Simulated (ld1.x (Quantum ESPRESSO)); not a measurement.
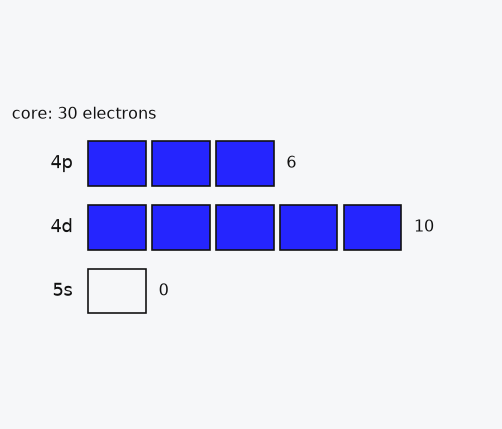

The valence shells of the reference configuration: a box for each of the 2l + 1 orbitals, shaded by the share of the shell that is filled, with the electron count at the right.

Pd: pseudopotential generation (part 1 of 2)

Palladium (Pd, Z = 46), core [Ar] 3d10 4s2, reference valence 4p6 4d10 5s0, valence charge 16. Computed at this level: TM potential, Wu–Cohen, scalar-relativistic, made with ld1.x (Quantum ESPRESSO) 7.5.

### Input
```
 &input
   title='Pd', zed=46., rel=1, dft='WC', iswitch=3,
   config='[Kr] 4d10 5s0',
   nld=3, rlderiv=2.30, eminld=-6.0, emaxld=5.0, deld=0.02
 /
 &inputp
   pseudotype=2, tm=.true., lloc=1,
   nlcc=.false.,
   file_pseudopw='Pd.UPF', file_wfcaegen='ae.wfc', file_wfcncgen='nc.wfc', file_beta='beta', file_chi='chi'
 /
3
5S  1  0   0.00   0.00  2.12  2.12  0.0
4D  3  2  10.00   0.00  1.60  1.60  0.0
4P  2  1   6.00   0.00  1.35  1.35  0.0
 &test
   configts(1)='4p6 4d10 5s0'
 /
```

### Input of the test run
```
 &input
   title='Pd', zed=46., rel=1, dft='WC', iswitch=2,
   config='[Kr] 4d10 5s0'
 /
 &test
   file_pseudo='Pd.UPF', nconf=8,
   configts(1)='4p6 4d10 5s0',
   configts(2)='4p6 4d9 5s0',
   configts(3)='4p6 4d8 5s0',
   configts(4)='4p6 4d7 5s0',
   configts(5)='4p6 4d9.5 5s0',
   configts(6)='4p6 4d8 5s1',
   configts(7)='4p6 4d9 5s1',
   configts(8)='4p5 4d10 5s0'
 /
```

Command:
```bash
ld1.x < Pd.in > Pd.out
```

### Output
```
     Program LD1 v.7.5
     --------------------------- All-electron run ----------------------------

     Pd
     scalar relativistic calculation

     atomic number is 46.00
     dft =WC   lsd =0 sic =0 latt =0  beta=0.20 tr2=1.0E-14
     Exchange-correlation= WC
                           (   1   4  11   4   0   0   0)
     mesh =1235 r(mesh) =  99.12271 a.u. xmin = -7.00 dx = 0.01250
     1 Ry =  13.60569312 eV, c = 137.03599908

     n l     nl                  e(Ry)          e(Ha)          e(eV)
     1 0     1S 1( 2.00)     -1775.9327      -887.9663    -24162.7947
     2 0     2S 1( 2.00)      -259.2806      -129.6403     -3527.6925
     2 1     2P 1( 6.00)      -232.5105      -116.2552     -3163.4659
     3 0     3S 1( 2.00)       -46.7260       -23.3630      -635.7395
     3 1     3P 1( 6.00)       -37.9251       -18.9625      -515.9968
     4 0     4S 1( 2.00)        -6.2683        -3.1342       -85.2852
     4 1     4P 1( 6.00)        -3.7602        -1.8801       -51.1608
     3 2     3D 1(10.00)       -23.9275       -11.9638      -325.5504
     4 2     4D 1(10.00)        -0.2971        -0.1485        -4.0416
     5 0     5S 1( 0.00)        -0.2406        -0.1203        -3.2730

     final scf error:  8.3E-15 reached in  31 iterations

     Etot =  -10090.416259 Ry,   -5045.208130 Ha, -137287.107107 eV

     Ekin =   10466.175439 Ry,    5233.087720 Ha,  142399.571196 eV
     Encl =  -24385.276691 Ry,  -12192.638346 Ha, -331778.591381 eV
     Eh   =    4115.133110 Ry,    2057.566555 Ha,   55989.238252 eV
     Exc  =    -286.448117 Ry,    -143.224058 Ha,   -3897.325173 eV

     normalization and overlap integrals

     s(1S/1S) =  1.000000  <r> =   0.0319  <r2> =    0.0014  r(max) =   0.0207
     s(2S/2S) =  1.000000  <r> =   0.1384  <r2> =    0.0226  r(max) =   0.1175
     s(2P/2P) =  1.000000  <r> =   0.1206  <r2> =    0.0178  r(max) =   0.0938
     s(3S/3S) =  1.000000  <r> =   0.3795  <r2> =    0.1648  r(max) =   0.3401
     s(3P/3P) =  1.000000  <r> =   0.3788  <r2> =    0.1667  r(max) =   0.3358
     s(4S/4S) =  1.000000  <r> =   0.9464  <r2> =    1.0164  r(max) =   0.8469
     s(4P/4P) =  1.000000  <r> =   1.0441  <r2> =    1.2532  r(max) =   0.9129
     s(3D/3D) =  1.000000  <r> =   0.3577  <r2> =    0.1527  r(max) =   0.2819
     s(4D/4D) =  1.000000  <r> =   1.5879  <r2> =    3.2368  r(max) =   1.1012
     s(5S/5S) =  1.000000  <r> =   3.4167  <r2> =   13.7571  r(max) =   2.6415

     ------------------------ End of All-electron run ------------------------

     --------------------- Generating NC pseudopotential ---------------------

      Generating local pot.: lloc=1, matching radius rcloc =   1.3500

      Wfc   5S  rcut= 2.109  Using Troullier-Martins method

      Wfc   4D  rcut= 1.602  Using Troullier-Martins method

     ------------------- End of pseudopotential generation -------------------

     --------------------------- All-electron run ----------------------------

     Pd
     scalar relativistic calculation

     atomic number is 46.00
     dft =WC   lsd =0 sic =0 latt =0  beta=0.20 tr2=1.0E-14
     Exchange-correlation= WC
                           (   1   4  11   4   0   0   0)
     mesh =1235 r(mesh) =  99.12271 a.u. xmin = -7.00 dx = 0.01250
     1 Ry =  13.60569312 eV, c = 137.03599908

     n l     nl                  e(Ry)          e(Ha)          e(eV)
     1 0     1S 1( 2.00)     -1775.9327      -887.9663    -24162.7947
     2 0     2S 1( 2.00)      -259.2806      -129.6403     -3527.6925
     2 1     2P 1( 6.00)      -232.5105      -116.2552     -3163.4659
     3 0     3S 1( 2.00)       -46.7260       -23.3630      -635.7395
     3 1     3P 1( 6.00)       -37.9251       -18.9625      -515.9968
     4 0     4S 1( 2.00)        -6.2683        -3.1342       -85.2852
     4 1     4P 1( 6.00)        -3.7602        -1.8801       -51.1608
     3 2     3D 1(10.00)       -23.9275       -11.9638      -325.5504
     4 2     4D 1(10.00)        -0.2971        -0.1485        -4.0416
     5 0     5S 1( 0.00)        -0.2406        -0.1203        -3.2730

     final scf error:  8.3E-15 reached in  31 iterations

     Etot =  -10090.416259 Ry,   -5045.208130 Ha, -137287.107107 eV

     Ekin =   10466.175439 Ry,    5233.087720 Ha,  142399.571196 eV
     Encl =  -24385.276691 Ry,  -12192.638346 Ha, -331778.591381 eV
     Eh   =    4115.133110 Ry,    2057.566555 Ha,   55989.238252 eV
     Exc  =    -286.448117 Ry,    -143.224058 Ha,   -3897.325173 eV

     normalization and overlap integrals

     s(1S/1S) =  1.000000  <r> =   0.0319  <r2> =    0.0014  r(max) =   0.0207
     s(2S/2S) =  1.000000  <r> =   0.1384  <r2> =    0.0226  r(max) =   0.1175
     s(2P/2P) =  1.000000  <r> =   0.1206  <r2> =    0.0178  r(max) =   0.0938
     s(3S/3S) =  1.000000  <r> =   0.3795  <r2> =    0.1648  r(max) =   0.3401
     s(3P/3P) =  1.000000  <r> =   0.3788  <r2> =    0.1667  r(max) =   0.3358
     s(4S/4S) =  1.000000  <r> =   0.9464  <r2> =    1.0164  r(max) =   0.8469
     s(4P/4P) =  1.000000  <r> =   1.0441  <r2> =    1.2532  r(max) =   0.9129
     s(3D/3D) =  1.000000  <r> =   0.3577  <r2> =    0.1527  r(max) =   0.2819
     s(4D/4D) =  1.000000  <r> =   1.5879  <r2> =    3.2368  r(max) =   1.1012
     s(5S/5S) =  1.000000  <r> =   3.4167  <r2> =   13.7571  r(max) =   2.6415

     ------------------------ End of All-electron run ------------------------

     Computing logarithmic derivative in   2.28789
     Computing logarithmic derivative in   2.28789
     Computing the partial wave expansion
     R is outside the sphere for l=    0 j= 0.00
       no projector for channel:   1
     R is outside the sphere for l=    2 j= 0.00

     ---------------------- Testing the pseudopotential ----------------------

     Pd
     scalar relativistic calculation

     atomic number is 46.00   valence charge is 16.00
     dft =WC   lsd =0 sic =0 latt =0  beta=0.20 tr2=1.0E-14
     mesh =1235 r(mesh) =  99.12271 xmin = -7.00 dx = 0.01250

     n l     nl             e AE (Ry)        e PS (Ry)    De AE-PS (Ry)
     2 1     4P   1( 6.00)       -3.76025       -3.76027        0.00002
     3 2     4D   1(10.00)       -0.29706       -0.29706        0.00000
     1 0     5S   1( 0.00)       -0.24056       -0.24056       -0.00000

     eps = 3.1E-16  iter = 21

     Etot =  -10090.416259 Ry,   -5045.208130 Ha, -137287.107107 eV
     Etotps =  -190.356940 Ry,     -95.178470 Ha,   -2589.938111 eV

     Ekin =      87.054615 Ry,      43.527308 Ha,    1184.438380 eV
     Encl =    -423.383334 Ry,    -211.691667 Ha,   -5760.423713 eV
     Ehrt =     171.223854 Ry,      85.611927 Ha,    2329.619212 eV
     Ecxc =     -20.876975 Ry,     -10.438487 Ha,    -284.045712 eV
     Epseu=      -4.375101 Ry,      -2.187550 Ha,     -59.526277 eV

     ---------------------- End of pseudopotential test ----------------------
```

### Output of the test run (extracts)
```
     ---------------------- Testing the pseudopotential ----------------------

     Pd
     scalar relativistic calculation

     atomic number is 46.00   valence charge is 16.00
     dft =WC   lsd =0 sic =0 latt =0  beta=0.20 tr2=1.0E-14
     mesh =1235 r(mesh) =  99.12271 xmin = -7.00 dx = 0.01250

     n l     nl             e AE (Ry)        e PS (Ry)    De AE-PS (Ry)
     2 1     4P   1( 6.00)       -3.76025       -3.76027        0.00002
     3 2     4D   1(10.00)       -0.29706       -0.29706        0.00000
     1 0     5S   1( 0.00)       -0.24056       -0.24056       -0.00000

     eps = 9.1E-15  iter = 20

     Etot =  -10090.416259 Ry,   -5045.208130 Ha, -137287.107107 eV
     Etotps =  -190.356937 Ry,     -95.178469 Ha,   -2589.938069 eV

     Ekin =      87.054618 Ry,      43.527309 Ha,    1184.438418 eV
     Encl =    -423.383332 Ry,    -211.691666 Ha,   -5760.423694 eV
     Ehrt =     171.223853 Ry,      85.611926 Ha,    2329.619195 eV
     Ecxc =     -20.876975 Ry,     -10.438487 Ha,    -284.045711 eV
     Epseu=      -4.375101 Ry,      -2.187550 Ha,     -59.526278 eV

     ---------------------- End of pseudopotential test ----------------------

     ---------------------- Testing the pseudopotential ----------------------

     Pd
     scalar relativistic calculation

     atomic number is 46.00   valence charge is 16.00
     dft =WC   lsd =0 sic =0 latt =0  beta=0.20 tr2=1.0E-14
     mesh =1235 r(mesh) =  99.12271 xmin = -7.00 dx = 0.01250

     n l     nl             e AE (Ry)        e PS (Ry)    De AE-PS (Ry)
     2 1     4P   1( 6.00)       -4.58970       -4.58957       -0.00014
     3 2     4D   1( 9.00)       -1.07483       -1.07469       -0.00014
     1 0     5S   1( 0.00)       -0.80745       -0.80676       -0.00069

     eps = 4.6E-15  iter = 18

     Etot =  -10089.745956 Ry,   -5044.872978 Ha, -137277.987167 eV
     Etotps =  -189.686703 Ry,     -94.843352 Ha,   -2580.819071 eV
     dEtot_ae =       0.670303 Ry
     dEtot_ps =       0.670234 Ry,   Delta E=       0.000069 Ry

     Ekin =      86.093463 Ry,      43.046731 Ha,    1171.361236 eV
     Encl =    -409.863728 Ry,    -204.931864 Ha,   -5576.480102 eV
     Ehrt =     158.656773 Ry,      79.328387 Ha,    2158.635370 eV
     Ecxc =     -20.190661 Ry,     -10.095331 Ha,    -274.707939 eV
     Epseu=      -4.382550 Ry,      -2.191275 Ha,     -59.627636 eV

     ---------------------- End of pseudopotential test ----------------------

     ---------------------- Testing the pseudopotential ----------------------

     Pd
     scalar relativistic calculation

     atomic number is 46.00   valence charge is 16.00
     dft =WC   lsd =0 sic =0 latt =0  beta=0.20 tr2=1.0E-14
     mesh =1235 r(mesh) =  99.12271 xmin = -7.00 dx = 0.01250

     n l     nl             e AE (Ry)        e PS (Ry)    De AE-PS (Ry)
     2 1     4P   1( 6.00)       -5.59154       -5.59145       -0.00009
     3 2     4D   1( 8.00)       -2.00901       -2.00866       -0.00034
     1 0     5S   1( 0.00)       -1.48229       -1.47897       -0.00333

     eps = 4.1E-16  iter = 14

     Etot =  -10088.215121 Ry,   -5044.107560 Ha, -137257.159095 eV
     Etotps =  -188.156010 Ry,     -94.078005 Ha,   -2559.992932 eV
     dEtot_ae =       2.201138 Ry
     dEtot_ps =       2.200927 Ry,   Delta E=       0.000211 Ry

     Ekin =      84.251411 Ry,      42.125706 Ha,    1146.298843 eV
     Encl =    -393.221472 Ry,    -196.610736 Ha,   -5350.050678 eV
     Ehrt =     144.429683 Ry,      72.214841 Ha,    1965.065942 eV
     Ecxc =     -19.281594 Ry,      -9.640797 Ha,    -262.339454 eV
     Epseu=      -4.334038 Ry,      -2.167019 Ha,     -58.967586 eV

     ---------------------- End of pseudopotential test ----------------------

     ---------------------- Testing the pseudopotential ----------------------

     Pd
     scalar relativistic calculation

     atomic number is 46.00   valence charge is 16.00
     dft =WC   lsd =0 sic =0 latt =0  beta=0.20 tr2=1.0E-14
     mesh =1235 r(mesh) =  99.12271 xmin = -7.00 dx = 0.01250

     n l     nl             e AE (Ry)        e PS (Ry)    De AE-PS (Ry)
     2 1     4P   1( 6.00)       -6.71933       -6.71964        0.00031
     3 2     4D   1( 7.00)       -3.06066       -3.06012       -0.00053
     1 0     5S   1( 0.00)       -2.23955       -2.23955        0.00000

     eps = 1.9E-15  iter = 12

     Etot =  -10085.689287 Ry,   -5042.844644 Ha, -137222.793375 eV
     Etotps =  -185.630362 Ry,     -92.815181 Ha,   -2525.629744 eV
     dEtot_ae =       4.726972 Ry
     dEtot_ps =       4.726575 Ry,   Delta E=       0.000397 Ry

     Ekin =      81.527195 Ry,      40.763598 Ha,    1109.234002 eV
     Encl =    -374.185837 Ry,    -187.092918 Ha,   -5091.057666 eV
     Ehrt =     129.444910 Ry,      64.722455 Ha,    1761.187719 eV
     Ecxc =     -18.206539 Ry,      -9.103269 Ha,    -247.712581 eV
     Epseu=      -4.210092 Ry,      -2.105046 Ha,     -57.281217 eV

     ---------------------- End of pseudopotential test ----------------------

     ---------------------- Testing the pseudopotential ----------------------

     Pd
     scalar relativistic calculation

     atomic number is 46.00   valence charge is 16.00
     dft =WC   lsd =0 sic =0 latt =0  beta=0.20 tr2=1.0E-14
     mesh =1235 r(mesh) =  99.12271 xmin = -7.00 dx = 0.01250

     n l     nl             e AE (Ry)        e PS (Ry)    De AE-PS (Ry)
     2 1     4P   1( 6.00)       -4.14889       -4.14883       -0.00007
     3 2     4D   1( 9.50)       -0.66253       -0.66247       -0.00006
     1 0     5S   1( 0.00)       -0.50790       -0.50773       -0.00017

     eps = 4.5E-15  iter = 22

     Etot =  -10090.178555 Ry,   -5045.089277 Ha, -137283.872973 eV
     Etotps =  -190.119257 Ry,     -95.059628 Ha,   -2586.704266 eV
     dEtot_ae =       0.237704 Ry
     dEtot_ps =       0.237680 Ry,   Delta E=       0.000024 Ry

     Ekin =      86.683029 Ry,      43.341514 Ha,    1179.382685 eV
     Encl =    -417.083786 Ry,    -208.541893 Ha,   -5674.714003 eV
     Ehrt =     165.232405 Ry,      82.616202 Ha,    2248.101396 eV
     Ecxc =     -20.566661 Ry,     -10.283331 Ha,    -279.823684 eV
     Epseu=      -4.384243 Ry,      -2.192121 Ha,     -59.650661 eV

     ---------------------- End of pseudopotential test ----------------------

     ---------------------- Testing the pseudopotential ----------------------

     Pd
     scalar relativistic calculation

     atomic number is 46.00   valence charge is 16.00
     dft =WC   lsd =0 sic =0 latt =0  beta=0.20 tr2=1.0E-14
     mesh =1235 r(mesh) =  99.12271 xmin = -7.00 dx = 0.01250

     n l     nl             e AE (Ry)        e PS (Ry)    De AE-PS (Ry)
     2 1     4P   1( 6.00)       -4.89160       -4.89899        0.00739  !
     3 2     4D   1( 8.00)       -1.32256       -1.32575        0.00319
     1 0     5S   1( 1.00)       -0.91730       -0.91359       -0.00371

     eps = 3.1E-12  iter =201

     Etot =  -10089.410697 Ry,   -5044.705349 Ha, -137273.425739 eV
     Etotps =  -189.348166 Ry,     -94.674083 Ha,   -2576.213033 eV
     dEtot_ae =       1.005562 Ry
     dEtot_ps =       1.008772 Ry,   Delta E=      -0.003210 Ry

     Ekin =      83.594010 Ry,      41.797005 Ha,    1137.354445 eV
     Encl =    -404.063062 Ry,    -202.031531 Ha,   -5497.558021 eV
     Ehrt =     154.462907 Ry,      77.231454 Ha,    2101.574916 eV
     Ecxc =     -19.691812 Ry,      -9.845906 Ha,    -267.920757 eV
     Epseu=      -3.650208 Ry,      -1.825104 Ha,     -49.663616 eV
```

(Continued in part 2.) Outcome of the run: generated, with a ghost state.

Run time: the calculation behind this took 2.5 s of wall time on one thread (processor not recorded).
